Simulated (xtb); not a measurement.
Run report: C8H8O3Ru, molecular dynamics (part 1 of 2)

- system: C8H8O3Ru (Ru(C5H4Me)(CO)2(OH))
- method: GFN2-xTB (xtb 6.7.1)

The run did not end well. The geometry was optimised with GFN2-xTB.

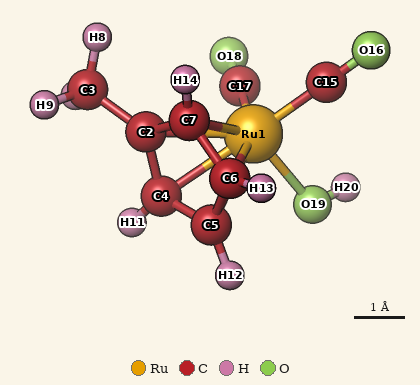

The structure as given in the input (ball-and-stick view, seen at a tilt; atoms are numbered from 1 in the order of the input). Sticks mark near contacts. Bond lengths as drawn: C–C 1.41 to 1.50 Å, C–H 1.08 to 1.09 Å, C–O 1.14 to 1.15 Å, C–Ru 1.85 to 2.28 Å, H–O 0.96 Å and O–Ru 2.09 Å.

### The input (mol.xyz)
```
20

Ru     0.45386    -0.17855    -0.88898
C     -0.66809     0.38497     1.01528
C     -1.86513     1.25535     1.25271
C     -0.67964    -1.03235     0.84734
C      0.65879    -1.49836     0.93844
C      1.51102    -0.38705     1.09023
C      0.69205     0.78650     1.13952
H     -1.67390     2.28111     0.94317
H     -2.09670     1.25890     2.32006
H     -2.73659     0.88294     0.71815
H     -1.56242    -1.65605     0.88858
H      0.96230    -2.53625     0.94800
H      2.56561    -0.42476     1.32770
H      1.02698     1.77615     1.42422
C      1.73840     0.70766    -1.87501
O      2.54951     1.26998    -2.45471
C     -0.85520     0.33564    -2.08347
O     -1.70020     0.66580    -2.78249
O      0.80567    -1.97488    -1.90594
H      0.87368    -1.91675    -2.86279
```

### File input.inp
```
$md
   temp=300
   time=0.2
   step=2
   dump=20
   hmass=1
   shake=0
   nvt=false
$end
```

Machine: 1 thread of Intel Xeon @ 2.50GHz (Skylake/Cascade Lake), 189 GiB of memory available, shared host.

Launched with:
```bash
xtb mol.xyz --gfn2 --chrg 0 --md -I input.inp > run.log
```

### The program's output
```
* xtb version 6.7.1
   ID    Z sym.   atoms
    1   44 Ru     1
    2    6 C      2-7, 15, 17
    3    1 H      8-14, 20
    4    8 O      16, 18, 19

           -------------------------------------------------
          |                Calculation Setup                |
           -------------------------------------------------

          program call               : xtb mol.xyz --gfn2 --chrg 0 --md -I input.inp
          coordinate file            : mol.xyz
          omp threads                :                     1

molecular fragmentation (1/2 indicates fragments):
11111111111111111122
# atoms in fragment 1/2:    18     2
 fragment masses (1/2) :      236.21       17.01
CMA distance (Bohr)    :   4.802
constraining FC (au)   :  0.0500

           -------------------------------------------------
          |                 G F N 2 - x T B                 |
           -------------------------------------------------

      * Hamiltonian:
        H0-scaling (s, p, d)           1.850000    2.230000    2.230000
        zeta-weighting                 0.500000
      * Dispersion:
        s8                             2.700000
        a1                             0.520000
        a2                             5.000000
        s9                             5.000000
      * Repulsion:
        kExp                           1.500000    1.000000
        rExp                           1.000000
      * Coulomb:
        alpha                          2.000000
        third order                    shell-resolved
        anisotropic                    true
        a3                             3.000000
        a5                             4.000000
        cn-shift                       1.200000
        cn-exp                         4.000000
        max-rad                        5.000000

          ...................................................
          :                      SETUP                      :
          :.................................................:
          :  # basis functions                  62          :
          :  # atomic orbitals                  61          :
          :  # shells                           33          :
          :  # electrons                        66          :
          :  max. iterations                   250          :
          :  Hamiltonian                  GFN2-xTB          :
          :  restarted?                      false          :
          :  GBSA solvation                  false          :
          :  PC potential                    false          :
          :  electronic temp.          300.0000000     K    :
          :  accuracy                    1.0000000          :
          :  -> integral cutoff          0.2500000E+02      :
          :  -> integral neglect         0.1000000E-07      :
          :  -> SCF convergence          0.1000000E-05 Eh   :
          :  -> wf. convergence          0.1000000E-03 e    :
          :  Broyden damping             0.4000000          :
          :  net charge                          0          :
          :  unpaired electrons                  0          :
          ...................................................

 iter      E             dE          RMSdq      gap      omega  full diag
   1    -34.7825034 -0.347825E+02  0.111E+01    1.97       0.0  T
   2    -29.7519832  0.503052E+01  0.172E+01    0.43       1.0  T
   3    -36.4034410 -0.665146E+01  0.623E+00    1.89       1.0  T
   4    -36.8632003 -0.459759E+00  0.377E+00    2.36       1.0  T
   5    -36.9886478 -0.125447E+00  0.244E+00    2.30       1.0  T
   6    -37.0429437 -0.542960E-01  0.919E-01    2.36       1.0  T
   7    -37.0444229 -0.147920E-02  0.356E-01    2.43       1.0  T
   8    -37.0459509 -0.152797E-02  0.257E-01    2.43       1.0  T
   9    -37.0462275 -0.276628E-03  0.564E-02    2.43       1.0  T
  10    -37.0462375 -0.992040E-05  0.392E-02    2.43       1.0  T
  11    -37.0462431 -0.564948E-05  0.126E-02    2.43       1.8  T
  12    -37.0462444 -0.131345E-05  0.664E-03    2.43       3.4  T
  13    -37.0462446 -0.183613E-06  0.358E-03    2.43       6.3  T
  14    -37.0462446 -0.386609E-07  0.213E-03    2.43      10.5  T
  15    -37.0462447 -0.268474E-07  0.105E-03    2.43      21.4  T
  16    -37.0462447 -0.717856E-08  0.303E-04    2.43      73.7  T
  17    -37.0462447 -0.149129E-09  0.217E-04    2.43     103.0  T

   *** convergence criteria satisfied after 17 iterations ***

         #    Occupation            Energy/Eh            Energy/eV
      -------------------------------------------------------------
         1        2.0000           -0.7748534             -21.0848
       ...           ...                  ...                  ...
        27        2.0000           -0.4277286             -11.6391
        28        2.0000           -0.4199949             -11.4286
        29        2.0000           -0.4125556             -11.2262
        30        2.0000           -0.4099241             -11.1546
        31        2.0000           -0.3969413             -10.8013
        32        2.0000           -0.3869415             -10.5292
        33        2.0000           -0.3645753              -9.9206 (HOMO)
        34                         -0.2752627              -7.4903 (LUMO)
        35                         -0.2685595              -7.3079
        36                         -0.2527597              -6.8779
        37                         -0.2453142              -6.6753
        38                         -0.2358119              -6.4168
       ...                                ...                  ...
        61                          1.8868767              51.3445
      -------------------------------------------------------------
                  HL-Gap            0.0893126 Eh            2.4303 eV
             Fermi-level           -0.3199190 Eh           -8.7054 eV

 SCC (total)                   0 d,  0 h,  0 min,  0.069 sec
 SCC setup                      ...        0 min,  0.000 sec (  0.304%)
 Dispersion                     ...        0 min,  0.000 sec (  0.444%)
 classical contributions        ...        0 min,  0.000 sec (  0.086%)
 integral evaluation            ...        0 min,  0.008 sec ( 12.056%)
 iterations                     ...        0 min,  0.039 sec ( 56.870%)
 molecular gradient             ...        0 min,  0.020 sec ( 29.655%)
 printout                       ...        0 min,  0.000 sec (  0.524%)

         :::::::::::::::::::::::::::::::::::::::::::::::::::::
         ::                     SUMMARY                     ::
         :::::::::::::::::::::::::::::::::::::::::::::::::::::
         :: total energy             -36.584605131923 Eh    ::
         :: gradient norm              0.000124806325 Eh/a0 ::
         :: HOMO-LUMO gap              2.430319556287 eV    ::
         ::.................................................::
         :: SCC energy               -37.046077778903 Eh    ::
         :: -> isotropic ES            0.048645338947 Eh    ::
         :: -> anisotropic ES          0.002731153576 Eh    ::
         :: -> anisotropic XC          0.010311041881 Eh    ::
         :: -> dispersion             -0.020008470365 Eh    ::
         :: repulsion energy           0.461472646980 Eh    ::
         :: add. restraining           0.000000000000 Eh    ::
         :: total charge               0.000000000000 e     ::
         :::::::::::::::::::::::::::::::::::::::::::::::::::::

           -------------------------------------------------
          |                Property Printout                |
           -------------------------------------------------

    * Orbital Energies and Occupations

         #    Occupation            Energy/Eh            Energy/eV
      -------------------------------------------------------------
         1        2.0000           -0.7748534             -21.0848
       ...           ...                  ...                  ...
        21        2.0000           -0.4945193             -13.4566
        22        2.0000           -0.4852451             -13.2042
        23        2.0000           -0.4844065             -13.1814
        24        2.0000           -0.4830399             -13.1442
        25        2.0000           -0.4796471             -13.0519
        26        2.0000           -0.4667463             -12.7008
        27        2.0000           -0.4277286             -11.6391
        28        2.0000           -0.4199949             -11.4286
        29        2.0000           -0.4125556             -11.2262
        30        2.0000           -0.4099241             -11.1546
        31        2.0000           -0.3969413             -10.8013
        32        2.0000           -0.3869415             -10.5292
        33        2.0000           -0.3645753              -9.9206 (HOMO)
        34                         -0.2752627              -7.4903 (LUMO)
        35                         -0.2685595              -7.3079
        36                         -0.2527597              -6.8779
        37                         -0.2453142              -6.6753
        38                         -0.2358119              -6.4168
        39                         -0.2024307              -5.5084
        40                         -0.1786036              -4.8601
        41                         -0.1689569              -4.5976
        42                          0.0604205               1.6441
        43                          0.0902309               2.4553
        44                          0.1131048               3.0777
       ...                                ...                  ...
        61                          1.8868767              51.3445
      -------------------------------------------------------------
                  HL-Gap            0.0893126 Eh            2.4303 eV
             Fermi-level           -0.3199190 Eh           -8.7054 eV

     #   Z          covCN         q      C6AA      α(0)
     1  44 Ru       6.526    -0.169   313.520    29.783
     2   6 C        3.808     0.036    19.964     6.360
     3   6 C        3.752    -0.102    22.508     6.765
     4   6 C        3.807    -0.023    20.984     6.521
     5   6 C        3.785     0.014    20.362     6.427
     6   6 C        3.787    -0.016    20.874     6.507
     7   6 C        3.794    -0.023    20.987     6.524
     8   1 H        0.925     0.057     2.232     2.336
     9   1 H        0.924     0.060     2.196     2.317
    10   1 H        0.925     0.058     2.225     2.333
    11   1 H        0.925     0.058     2.223     2.331
    12   1 H        0.925     0.074     2.046     2.237
    13   1 H        0.925     0.057     2.236     2.339
    14   1 H        0.925     0.058     2.221     2.330
    15   6 C        1.784     0.192    26.644     8.343
    16   8 O        0.857    -0.137    17.077     5.540
    17   6 C        1.784     0.192    26.640     8.343
    18   8 O        0.857    -0.140    17.118     5.547
    19   8 O        1.512    -0.515    23.327     6.514
    20   1 H        0.805     0.269     0.821     1.423

 Mol. C6AA /au·bohr⁶  :       6341.138319
 Mol. C8AA /au·bohr⁸  :     228752.889420
 Mol. α(0) /au        :        120.821617

Wiberg/Mayer (AO) data.
largest (>0.10) Wiberg bond orders for each atom

 ---------------------------------------------------------------------------
     #   Z sym  total        # sym  WBO       # sym  WBO       # sym  WBO
```

Cost: the xtb run behind this (20 atoms in its input) lasted 4.4 s of wall time on one thread of Intel Xeon at 2.5 GHz (Skylake/Cascade Lake). The machine was shared with other jobs.
